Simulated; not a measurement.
Run report: CH4BS, molecular dynamics (part 2 of 5)

Continued. System: CH4BS, multiplicity 2. Method: UKS PBE0/cc-pVDZ. It belongs to a series of runs on one base structure; here: dynamics from the highest image of the converged band.

Geometry of the input (Å):
```
C  -0.9051  0.6257  -0.8470
B  -0.3696  0.1266  0.3637
S  1.4958  -0.6446  0.5182
H  -0.4165  0.4724  -1.8169
H  -1.8573  1.1643  -0.8833
H  0.8878  0.0874  1.5700
H  1.1649  -1.8318  1.0952
```

What the program printed, continued:
```
md step   114: t =    57.00 fs  T =   531.9 K  F+E_penalty+E_count = -12603.95995194 eV  E_kin = 0.343782 eV  conserved = -12603.61617005 eV  (33 SCF iters)
md step   115: t =    57.50 fs  T =   514.1 K  F+E_penalty+E_count = -12603.94837767 eV  E_kin = 0.332237 eV  conserved = -12603.61614074 eV  (32 SCF iters)
md step   116: t =    58.00 fs  T =   496.9 K  F+E_penalty+E_count = -12603.93726215 eV  E_kin = 0.321150 eV  conserved = -12603.61611259 eV  (32 SCF iters)
md step   117: t =    58.50 fs  T =   481.2 K  F+E_penalty+E_count = -12603.92707423 eV  E_kin = 0.310985 eV  conserved = -12603.61608936 eV  (33 SCF iters)
md step   118: t =    59.00 fs  T =   467.5 K  F+E_penalty+E_count = -12603.91821259 eV  E_kin = 0.302138 eV  conserved = -12603.61607461 eV  (32 SCF iters)
md step   119: t =    59.50 fs  T =   456.3 K  F+E_penalty+E_count = -12603.91094757 eV  E_kin = 0.294877 eV  conserved = -12603.61607056 eV  (32 SCF iters)
md step   120: t =    60.00 fs  T =   447.6 K  F+E_penalty+E_count = -12603.90538522 eV  E_kin = 0.289308 eV  conserved = -12603.61607702 eV  (32 SCF iters)
md step   121: t =    60.50 fs  T =   441.6 K  F+E_penalty+E_count = -12603.90146959 eV  E_kin = 0.285378 eV  conserved = -12603.61609125 eV  (32 SCF iters)
md step   122: t =    61.00 fs  T =   437.8 K  F+E_penalty+E_count = -12603.89902656 eV  E_kin = 0.282918 eV  conserved = -12603.61610807 eV  (32 SCF iters)
md step   123: t =    61.50 fs  T =   435.9 K  F+E_penalty+E_count = -12603.89784117 eV  E_kin = 0.281719 eV  conserved = -12603.61612169 eV  (32 SCF iters)
md step   124: t =    62.00 fs  T =   435.7 K  F+E_penalty+E_count = -12603.89774547 eV  E_kin = 0.281618 eV  conserved = -12603.61612749 eV  (31 SCF iters)
md step   125: t =    62.50 fs  T =   437.2 K  F+E_penalty+E_count = -12603.89868879 eV  E_kin = 0.282565 eV  conserved = -12603.61612358 eV  (32 SCF iters)
md step   126: t =    63.00 fs  T =   440.4 K  F+E_penalty+E_count = -12603.90076107 eV  E_kin = 0.284648 eV  conserved = -12603.61611272 eV  (31 SCF iters)
md step   127: t =    63.50 fs  T =   445.7 K  F+E_penalty+E_count = -12603.90414513 eV  E_kin = 0.288042 eV  conserved = -12603.61610265 eV  (32 SCF iters)
md step   128: t =    64.00 fs  T =   453.2 K  F+E_penalty+E_count = -12603.90899416 eV  E_kin = 0.292890 eV  conserved = -12603.61610448 eV  (32 SCF iters)
md step   129: t =    64.50 fs  T =   462.8 K  F+E_penalty+E_count = -12603.91526187 eV  E_kin = 0.299133 eV  conserved = -12603.61612879 eV  (32 SCF iters)
md step   130: t =    65.00 fs  T =   474.0 K  F+E_penalty+E_count = -12603.92254648 eV  E_kin = 0.306366 eV  conserved = -12603.61617999 eV  (35 SCF iters)
md step   131: t =    65.50 fs  T =   485.5 K  F+E_penalty+E_count = -12603.93002910 eV  E_kin = 0.313776 eV  conserved = -12603.61625281 eV  (39 SCF iters)
md step   132: t =    66.00 fs  T =   495.5 K  F+E_penalty+E_count = -12603.93656523 eV  E_kin = 0.320234 eV  conserved = -12603.61633137 eV  (39 SCF iters)
md step   133: t =    66.50 fs  T =   502.2 K  F+E_penalty+E_count = -12603.94093486 eV  E_kin = 0.324541 eV  conserved = -12603.61639398 eV  (39 SCF iters)
md step   134: t =    67.00 fs  T =   504.0 K  F+E_penalty+E_count = -12603.94218013 eV  E_kin = 0.325760 eV  conserved = -12603.61642061 eV  (39 SCF iters)
md step   135: t =    67.50 fs  T =   500.6 K  F+E_penalty+E_count = -12603.93991005 eV  E_kin = 0.323509 eV  conserved = -12603.61640148 eV  (39 SCF iters)
md step   136: t =    68.00 fs  T =   492.2 K  F+E_penalty+E_count = -12603.93444843 eV  E_kin = 0.318107 eV  conserved = -12603.61634134 eV  (39 SCF iters)
md step   137: t =    68.50 fs  T =   480.4 K  F+E_penalty+E_count = -12603.92675981 eV  E_kin = 0.310502 eV  conserved = -12603.61625780 eV  (40 SCF iters)
md step   138: t =    69.00 fs  T =   467.3 K  F+E_penalty+E_count = -12603.91817785 eV  E_kin = 0.302003 eV  conserved = -12603.61617437 eV  (40 SCF iters)
md step   139: t =    69.50 fs  T =   454.8 K  F+E_penalty+E_count = -12603.91004113 eV  E_kin = 0.293929 eV  conserved = -12603.61611164 eV  (32 SCF iters)
md step   140: t =    70.00 fs  T =   444.5 K  F+E_penalty+E_count = -12603.90337232 eV  E_kin = 0.287292 eV  conserved = -12603.61608018 eV  (32 SCF iters)
md step   141: t =    70.50 fs  T =   437.3 K  F+E_penalty+E_count = -12603.89870807 eV  E_kin = 0.282630 eV  conserved = -12603.61607850 eV  (32 SCF iters)
md step   142: t =    71.00 fs  T =   433.3 K  F+E_penalty+E_count = -12603.89611342 eV  E_kin = 0.280017 eV  conserved = -12603.61609594 eV  (32 SCF iters)
md step   143: t =    71.50 fs  T =   432.0 K  F+E_penalty+E_count = -12603.89533932 eV  E_kin = 0.279221 eV  conserved = -12603.61611833 eV  (32 SCF iters)
md step   144: t =    72.00 fs  T =   433.1 K  F+E_penalty+E_count = -12603.89603901 eV  E_kin = 0.279906 eV  conserved = -12603.61613341 eV  (33 SCF iters)
md step   145: t =    72.50 fs  T =   436.1 K  F+E_penalty+E_count = -12603.89795917 eV  E_kin = 0.281825 eV  conserved = -12603.61613445 eV  (33 SCF iters)
md step   146: t =    73.00 fs  T =   440.9 K  F+E_penalty+E_count = -12603.90105038 eV  E_kin = 0.284929 eV  conserved = -12603.61612098 eV  (40 SCF iters)
md step   147: t =    73.50 fs  T =   447.7 K  F+E_penalty+E_count = -12603.90547909 eV  E_kin = 0.289381 eV  conserved = -12603.61609842 eV  (32 SCF iters)
md step   148: t =    74.00 fs  T =   457.2 K  F+E_penalty+E_count = -12603.91154878 eV  E_kin = 0.295473 eV  conserved = -12603.61607620 eV  (31 SCF iters)
md step   149: t =    74.50 fs  T =   469.6 K  F+E_penalty+E_count = -12603.91955698 eV  E_kin = 0.303492 eV  conserved = -12603.61606538 eV  (31 SCF iters)
md step   150: t =    75.00 fs  T =   485.1 K  F+E_penalty+E_count = -12603.92962600 eV  E_kin = 0.313550 eV  conserved = -12603.61607592 eV  (36 SCF iters)
md step   151: t =    75.50 fs  T =   503.5 K  F+E_penalty+E_count = -12603.94155272 eV  E_kin = 0.325439 eV  conserved = -12603.61611328 eV  (32 SCF iters)
md step   152: t =    76.00 fs  T =   523.8 K  F+E_penalty+E_count = -12603.95472497 eV  E_kin = 0.338548 eV  conserved = -12603.61617697 eV  (32 SCF iters)
md step   153: t =    76.50 fs  T =   544.4 K  F+E_penalty+E_count = -12603.96813335 eV  E_kin = 0.351873 eV  conserved = -12603.61626003 eV  (32 SCF iters)
md step   154: t =    77.00 fs  T =   563.4 K  F+E_penalty+E_count = -12603.98048093 eV  E_kin = 0.364130 eV  conserved = -12603.61635119 eV  (41 SCF iters)
md step   155: t =    77.50 fs  T =   578.6 K  F+E_penalty+E_count = -12603.99035922 eV  E_kin = 0.373921 eV  conserved = -12603.61643778 eV  (41 SCF iters)
md step   156: t =    78.00 fs  T =   587.9 K  F+E_penalty+E_count = -12603.99644321 eV  E_kin = 0.379934 eV  conserved = -12603.61650921 eV  (41 SCF iters)
md step   157: t =    78.50 fs  T =   589.7 K  F+E_penalty+E_count = -12603.99765873 eV  E_kin = 0.381101 eV  conserved = -12603.61655775 eV  (41 SCF iters)
md step   158: t =    79.00 fs  T =   582.9 K  F+E_penalty+E_count = -12603.99330088 eV  E_kin = 0.376722 eV  conserved = -12603.61657908 eV  (42 SCF iters)
md step   159: t =    79.50 fs  T =   567.1 K  F+E_penalty+E_count = -12603.98309798 eV  E_kin = 0.366526 eV  conserved = -12603.61657183 eV  (41 SCF iters)
md step   160: t =    80.00 fs  T =   542.6 K  F+E_penalty+E_count = -12603.96722789 eV  E_kin = 0.350690 eV  conserved = -12603.61653742 eV  (32 SCF iters)
md step   161: t =    80.50 fs  T =   510.3 K  F+E_penalty+E_count = -12603.94629024 eV  E_kin = 0.329810 eV  conserved = -12603.61648011 eV  (32 SCF iters)
md step   162: t =    81.00 fs  T =   471.7 K  F+E_penalty+E_count = -12603.92123488 eV  E_kin = 0.304828 eV  conserved = -12603.61640698 eV  (32 SCF iters)
md step   163: t =    81.50 fs  T =   428.5 K  F+E_penalty+E_count = -12603.89325160 eV  E_kin = 0.276925 eV  conserved = -12603.61632613 eV  (33 SCF iters)
md step   164: t =    82.00 fs  T =   382.8 K  F+E_penalty+E_count = -12603.86364347 eV  E_kin = 0.247398 eV  conserved = -12603.61624541 eV  (33 SCF iters)
md step   165: t =    82.50 fs  T =   336.6 K  F+E_penalty+E_count = -12603.83371392 eV  E_kin = 0.217545 eV  conserved = -12603.61616865 eV  (33 SCF iters)
md step   166: t =    83.00 fs  T =   291.8 K  F+E_penalty+E_count = -12603.80470414 eV  E_kin = 0.188608 eV  conserved = -12603.61609638 eV  (33 SCF iters)
md step   167: t =    83.50 fs  T =   250.3 K  F+E_penalty+E_count = -12603.77778480 eV  E_kin = 0.161758 eV  conserved = -12603.61602663 eV  (33 SCF iters)
md step   168: t =    84.00 fs  T =   213.7 K  F+E_penalty+E_count = -12603.75408201 eV  E_kin = 0.138124 eV  conserved = -12603.61595813 eV  (33 SCF iters)
md step   169: t =    84.50 fs  T =   183.8 K  F+E_penalty+E_count = -12603.73469164 eV  E_kin = 0.118798 eV  conserved = -12603.61589317 eV  (34 SCF iters)
md step   170: t =    85.00 fs  T =   162.2 K  F+E_penalty+E_count = -12603.72063962 eV  E_kin = 0.104801 eV  conserved = -12603.61583872 eV  (32 SCF iters)
md step   171: t =    85.50 fs  T =   150.0 K  F+E_penalty+E_count = -12603.71277386 eV  E_kin = 0.096969 eV  conserved = -12603.61580460 eV  (49 SCF iters)
md step   172: t =    86.00 fs  T =   148.3 K  F+E_penalty+E_count = -12603.71161531 eV  E_kin = 0.095816 eV  conserved = -12603.61579954 eV  (33 SCF iters)
md step   173: t =    86.50 fs  T =   156.9 K  F+E_penalty+E_count = -12603.71722835 eV  E_kin = 0.101402 eV  conserved = -12603.61582683 eV  (30 SCF iters)
md step   174: t =    87.00 fs  T =   175.3 K  F+E_penalty+E_count = -12603.72917492 eV  E_kin = 0.113293 eV  conserved = -12603.61588237 eV  (33 SCF iters)
md step   175: t =    87.50 fs  T =   202.1 K  F+E_penalty+E_count = -12603.74658441 eV  E_kin = 0.130629 eV  conserved = -12603.61595526 eV  (33 SCF iters)
md step   176: t =    88.00 fs  T =   235.6 K  F+E_penalty+E_count = -12603.76832327 eV  E_kin = 0.152291 eV  conserved = -12603.61603209 eV  (32 SCF iters)
md step   177: t =    88.50 fs  T =   274.0 K  F+E_penalty+E_count = -12603.79320195 eV  E_kin = 0.177100 eV  conserved = -12603.61610180 eV  (32 SCF iters)
md step   178: t =    89.00 fs  T =   315.6 K  F+E_penalty+E_count = -12603.82014410 eV  E_kin = 0.203985 eV  conserved = -12603.61615923 eV  (33 SCF iters)
md step   179: t =    89.50 fs  T =   359.1 K  F+E_penalty+E_count = -12603.84826374 eV  E_kin = 0.232058 eV  conserved = -12603.61620592 eV  (32 SCF iters)
md step   180: t =    90.00 fs  T =   403.2 K  F+E_penalty+E_count = -12603.87683786 eV  E_kin = 0.260590 eV  conserved = -12603.61624822 eV  (33 SCF iters)
md step   181: t =    90.50 fs  T =   447.0 K  F+E_penalty+E_count = -12603.90520415 eV  E_kin = 0.288910 eV  conserved = -12603.61629375 eV  (32 SCF iters)
md step   182: t =    91.00 fs  T =   489.4 K  F+E_penalty+E_count = -12603.93263958 eV  E_kin = 0.316292 eV  conserved = -12603.61634771 eV  (42 SCF iters)
md step   183: t =    91.50 fs  T =   529.0 K  F+E_penalty+E_count = -12603.95827933 eV  E_kin = 0.341870 eV  conserved = -12603.61640961 eV  (41 SCF iters)
md step   184: t =    92.00 fs  T =   564.2 K  F+E_penalty+E_count = -12603.98112137 eV  E_kin = 0.364648 eV  conserved = -12603.61647292 eV  (42 SCF iters)
md step   185: t =    92.50 fs  T =   593.5 K  F+E_penalty+E_count = -12604.00012904 eV  E_kin = 0.383603 eV  conserved = -12603.61652649 eV  (40 SCF iters)
md step   186: t =    93.00 fs  T =   615.6 K  F+E_penalty+E_count = -12604.01440827 eV  E_kin = 0.397851 eV  conserved = -12603.61655766 eV  (40 SCF iters)
md step   187: t =    93.50 fs  T =   629.5 K  F+E_penalty+E_count = -12604.02340632 eV  E_kin = 0.406850 eV  conserved = -12603.61655647 eV  (40 SCF iters)
md step   188: t =    94.00 fs  T =   635.2 K  F+E_penalty+E_count = -12604.02706626 eV  E_kin = 0.410546 eV  conserved = -12603.61651981 eV  (40 SCF iters)
md step   189: t =    94.50 fs  T =   633.5 K  F+E_penalty+E_count = -12604.02588146 eV  E_kin = 0.409429 eV  conserved = -12603.61645239 eV  (41 SCF iters)
md step   190: t =    95.00 fs  T =   625.8 K  F+E_penalty+E_count = -12604.02083022 eV  E_kin = 0.404465 eV  conserved = -12603.61636541 eV  (40 SCF iters)
md step   191: t =    95.50 fs  T =   614.2 K  F+E_penalty+E_count = -12604.01320861 eV  E_kin = 0.396935 eV  conserved = -12603.61627332 eV  (40 SCF iters)
md step   192: t =    96.00 fs  T =   600.7 K  F+E_penalty+E_count = -12604.00441147 eV  E_kin = 0.388222 eV  conserved = -12603.61618973 eV  (40 SCF iters)
md step   193: t =    96.50 fs  T =   587.3 K  F+E_penalty+E_count = -12603.99572486 eV  E_kin = 0.379601 eV  conserved = -12603.61612365 eV  (40 SCF iters)
md step   194: t =    97.00 fs  T =   575.8 K  F+E_penalty+E_count = -12603.98818585 eV  E_kin = 0.372108 eV  conserved = -12603.61607771 eV  (41 SCF iters)
md step   195: t =    97.50 fs  T =   567.1 K  F+E_penalty+E_count = -12603.98253712 eV  E_kin = 0.366488 eV  conserved = -12603.61604876 eV  (40 SCF iters)
md step   196: t =    98.00 fs  T =   562.0 K  F+E_penalty+E_count = -12603.97926573 eV  E_kin = 0.363234 eV  conserved = -12603.61603159 eV  (40 SCF iters)
md step   197: t =    98.50 fs  T =   561.1 K  F+E_penalty+E_count = -12603.97867778 eV  E_kin = 0.362656 eV  conserved = -12603.61602216 eV  (41 SCF iters)
md step   198: t =    99.00 fs  T =   564.6 K  F+E_penalty+E_count = -12603.98095239 eV  E_kin = 0.364932 eV  conserved = -12603.61602036 eV  (35 SCF iters)
md step   199: t =    99.50 fs  T =   572.7 K  F+E_penalty+E_count = -12603.98613584 eV  E_kin = 0.370106 eV  conserved = -12603.61603013 eV  (40 SCF iters)
these checks for a lower state are left out or cut short: starts, cluster_reference, orbital_swaps, neighbouring_geometries, increment
727 factors; integrals over basis functions are off by at most 3.7e-4 eV
mean field -12603.99407974 eV, -463.1882391364 hartree, gradient 1.1e-5 eV, S^2 0.768126; 0 other end points of the search recorded, 0 dependent functions left out
the calculation of the forces begins
reference -12603.99410249 eV, -463.1882399725 hartree; 16, 15 occupied and 50, 51 virtual orbitals, 727 factors
727 factors; integrals over basis functions are off by at most 3.7e-4 eV
mean field evaluation 1504: about -12550.8419 eV, gradient 7.8e1 eV
mean field -12603.99407974 eV, -463.1882391364 hartree, gradient 1.1e-5 eV, S^2 0.768126; 1 other end points of the search recorded, 0 dependent functions left out
the calculation of the forces begins
reference -12603.99410249 eV, -463.1882399725 hartree; 16, 15 occupied and 50, 51 virtual orbitals, 727 factors
md step   200: t =   100.00 fs  T =   584.9 K  F+E_penalty+E_count = -12603.99407974 eV  E_kin = 0.378024 eV  conserved = -12603.61605615 eV  (36 SCF iters)
```

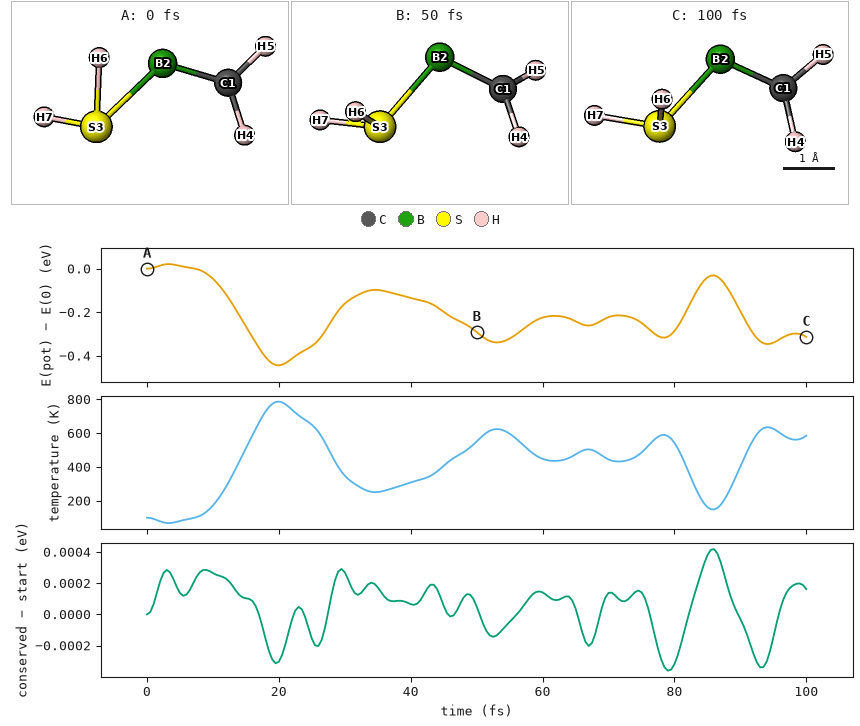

Figure 1. Frames of the molecular dynamics (ball-and-stick, seen at a tilt) above the curves, on which the letters mark them. The trajectory kept here has 201 frames over 100 fs. The temperature starts at 100 K, ranges from 68 to 787 K and averages 478 K over the second half. The potential energy ends 0.313 eV below its first value. The conserved quantity stays within 0.00078 eV. After an unweighted best fit of the last frame on the first, the root-mean-square displacement is 0.35 Å, and H6 has moved furthest (0.61 Å).

```
Total energy: -12603.99410249 eV, -463.1882399725 hartree
Atom 0 at    -0.772528     0.575980    -0.855029 Å, force     0.545580    -0.068520     0.312417 eV/Å
Atom 1 at    -0.432262     0.099219     0.445801 Å, force     0.241118    -0.384437    -0.182181 eV/Å
Atom 2 at     1.410371    -0.629025     0.495913 Å, force    -0.318244     0.300557    -0.429716 eV/Å
Atom 3 at    -0.084228     0.517801    -1.719685 Å, force    -0.427907     0.006541     0.141632 eV/Å
Atom 4 at    -1.696958     1.134672    -0.963409 Å, force    -0.282063     0.185878    -0.381039 eV/Å
Atom 5 at     1.926925     0.385262     1.269240 Å, force     0.112262    -0.943137     0.326960 eV/Å
Atom 6 at     1.443188    -1.755761     1.304558 Å, force     0.129254     0.903117     0.211927 eV/Å
Dipole moment:     0.814903    -0.307111     0.362389 e Å
```

Trajectory as extended XYZ (Å, eV, eV/Å), 101 of the 201 frames kept, from step=0 to step=200:
```
7
Properties=species:S:1:pos:R:3:forces:R:3 step=0 time_fs=0.0 energy=-12603.68085 temperature=100.0
C    -0.9051    0.6257   -0.8470    0.0205  -0.0118  -0.0031
B    -0.3696    0.1266    0.3637   -0.0179   0.0061  -0.0033
S     1.4958   -0.6446    0.5182    0.0052  -0.0020   0.0044
H    -0.4165    0.4724   -1.8169   -0.0087   0.0056   0.0043
H    -1.8573    1.1643   -0.8833   -0.0008   0.0009   0.0030
H     0.8878    0.0874    1.5700    0.0021  -0.0004  -0.0048
H     1.1649   -1.8318    1.0952   -0.0003   0.0016  -0.0007
7
Properties=species:S:1:pos:R:3:forces:R:3 step=2 time_fs=1.0 energy=-12603.67619 temperature=92.9
C    -0.9051    0.6262   -0.8476   -0.1624   0.0278   0.3167
B    -0.3674    0.1261    0.3636   -0.1737   0.0411  -0.0638
S     1.4946   -0.6444    0.5181    0.1426   0.1508  -0.1920
H    -0.4037    0.4719   -1.8018    0.0644   0.0069  -0.2796
H    -1.8678    1.1557   -0.8841    0.1702  -0.0747  -0.0221
H     0.9029    0.0769    1.5685    0.0173   0.1009   0.1508
H     1.1614   -1.8185    1.0959   -0.0585  -0.2529   0.0901
7
Properties=species:S:1:pos:R:3:forces:R:3 step=4 time_fs=2.0 energy=-12603.66639 temperature=78.0
C    -0.9052    0.6267   -0.8480   -0.2628   0.0304   0.5355
B    -0.3654    0.1256    0.3635   -0.3096   0.0691  -0.1114
S     1.4935   -0.6442    0.5178    0.2533   0.2582  -0.3566
H    -0.3903    0.4714   -1.7893    0.0993   0.0186  -0.4692
H    -1.8766    1.1465   -0.8852    0.2887  -0.1171  -0.0486
H     0.9182    0.0674    1.5685    0.0337   0.1954   0.2936
H     1.1573   -1.8075    1.0976   -0.1026  -0.4547   0.1567
7
Properties=species:S:1:pos:R:3:forces:R:3 step=6 time_fs=3.0 energy=-12603.66004 temperature=68.2
C    -0.9054    0.6272   -0.8479   -0.2128  -0.0254   0.5812
B    -0.3636    0.1251    0.3632   -0.4136   0.0861  -0.1383
S     1.4924   -0.6439    0.5175    0.3028   0.2837  -0.4328
H    -0.3761    0.4712   -1.7812    0.0581   0.0495  -0.4975
H    -1.8828    1.1362   -0.8867    0.3186  -0.1104  -0.0760
H     0.9338    0.0597    1.5712    0.0622   0.2612   0.3921
H     1.1523   -1.8009    1.1007   -0.1152  -0.5447   0.1713
7
Properties=species:S:1:pos:R:3:forces:R:3 step=8 time_fs=4.0 energy=-12603.66160 temperature=70.6
C    -0.9059    0.6276   -0.8474   -0.0050  -0.1357   0.4526
B    -0.3622    0.1247    0.3629   -0.4806   0.0901  -0.1408
S     1.4914   -0.6434    0.5171    0.2704   0.2202  -0.3830
H    -0.3613    0.4714   -1.7778   -0.0616   0.0978  -0.3680
H    -1.8859    1.1249   -0.8890    0.2526  -0.0548  -0.1025
H     0.9500    0.0545    1.5777    0.1122   0.2797   0.4199
H     1.1462   -1.7993    1.1053   -0.0880  -0.4972   0.1217
7
Properties=species:S:1:pos:R:3:forces:R:3 step=10 time_fs=5.0 energy=-12603.66798 temperature=80.3
C    -0.9063    0.6280   -0.8465    0.3005  -0.2725   0.2156
B    -0.3613    0.1244    0.3624   -0.5127   0.0816  -0.1189
S     1.4905   -0.6430    0.5165    0.1601   0.0967  -0.2067
H    -0.3471    0.4725   -1.7778   -0.2224   0.1508  -0.1504
H    -1.8867    1.1131   -0.8922    0.1141   0.0336  -0.1249
H     0.9672    0.0519    1.5881    0.1869   0.2430   0.3662
H     1.1393   -1.8025    1.1112   -0.0265  -0.3333   0.0191
```

Run time: the PBE0/cc-pVDZ dynamics run behind this (7 atoms in its input) took 2.1 min of wall time on 2 threads of AMD EPYC 9B45 (Zen 5), with a peak memory of 0.17 GiB. Launch command: `dft run input.yaml --threads 2 --pin off --max-ram 3072MiB --backend cpu --events-out ev --progress --plain --runs-dir out`. The host was shared with other jobs. The program was a development build.
